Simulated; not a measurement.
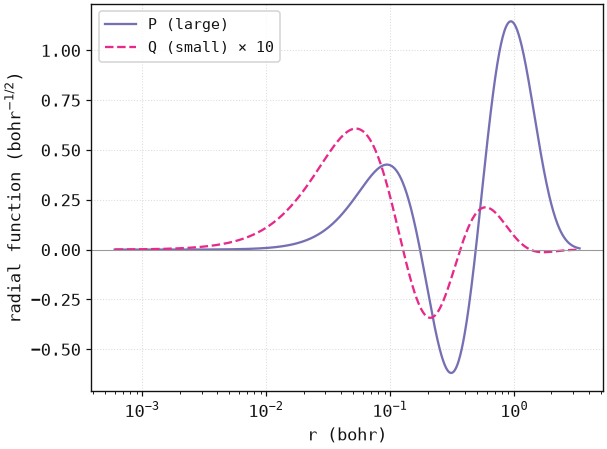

System: Po¹⁰⁺ (Z = 84, 74 electrons), configuration [Xe] 4f14 5d6 (5d3/2: 3, 5d5/2: 3). Level of theory: Dirac Kohn-Sham, relativistic LDA (MacDonald-Vosko exchange, VWN5 correlation), spin-unpolarised, spherical densities, finite nucleus. Computed with the in-house radial solver.

```
Z 84
configuration [Xe] 4f14 5d3 5d3
relativity Dirac
functional lda_x_rel,vwn5
spin unpolarised
j_filling energy
nucleus finite rms 5.5628 fm
c 137.035999084
```

The plot shows the large and small radial components of one occupied spinor.

Question: Which spinor (n, l, j) is it?

Answer: It is 5d3/2. The spinor has κ = 2: the large component has l = 2 and 2 radial nodes (r = 0.174 and 0.490 bohr), the small one has l = 1. The small component carries 0.050 % of the norm; ⟨r⟩ = 1.03 bohr and the eigenvalue is −182.4 eV. The nodes of P give n − l − 1 and its extent picks the shell; Q has as many nodes as P for κ < 0 and one more for κ > 0.

Run time: the run behind this took 0.21 s (wall time) on one thread (processor not recorded).
